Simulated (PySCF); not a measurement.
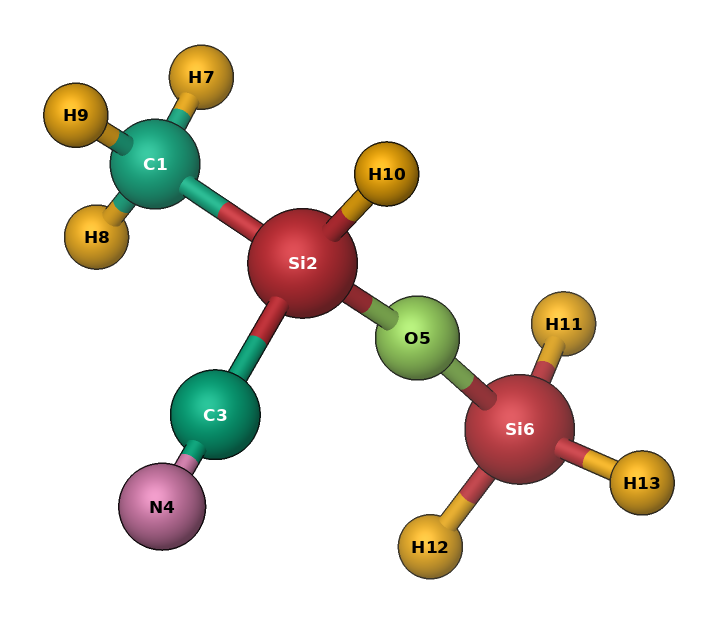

Computed geometry: GFN2-xTB optimisation. No frequency run is at hand to confirm it as a minimum. Method: B3LYP/pcJ-1 indirect spin-spin coupling, non-relativistic, gas phase (PySCF 2.14.0). Isotopes: 13C, 1H, 15N, 17O, 29Si.

Give the spin–spin coupling constants of these pairs, with the number of bonds between them: C1/Si2, Si2/O5, C3/N4, Si6/H11, Si6/H13, Si6/H12, Si2/H9, Si2/H7, Si2/H11, N4/H10, Si6/H10.

```csv
pair,bonds apart,J (Hz)
"C1, Si2",1,−68.9
"Si2, O5",1,−5.3
"C3, N4",1,−16.2
"Si6, H11",1,−234.6
"Si6, H13",1,−239.6
"Si6, H12",1,−236.0
"Si2, H9",2,2.1
"Si2, H7",2,5.9
"Si2, H11",3,−2.3
"N4, H10",3,−1.1
"Si6, H10",3,−1.6
```

The geometry is semi-empirical. Around Si such bond lengths and angles can be off by a tenth of an ångström or more and by several degrees, and values that hang on the shape move with them.

Timing: the B3LYP/pcJ-1 indirect spin-spin coupling run behind this (13 atoms in its input) took 81 s of wall time on one thread of Arm Neoverse N1, with a peak memory of 0.93 GiB. The host was shared, so the time is rough.
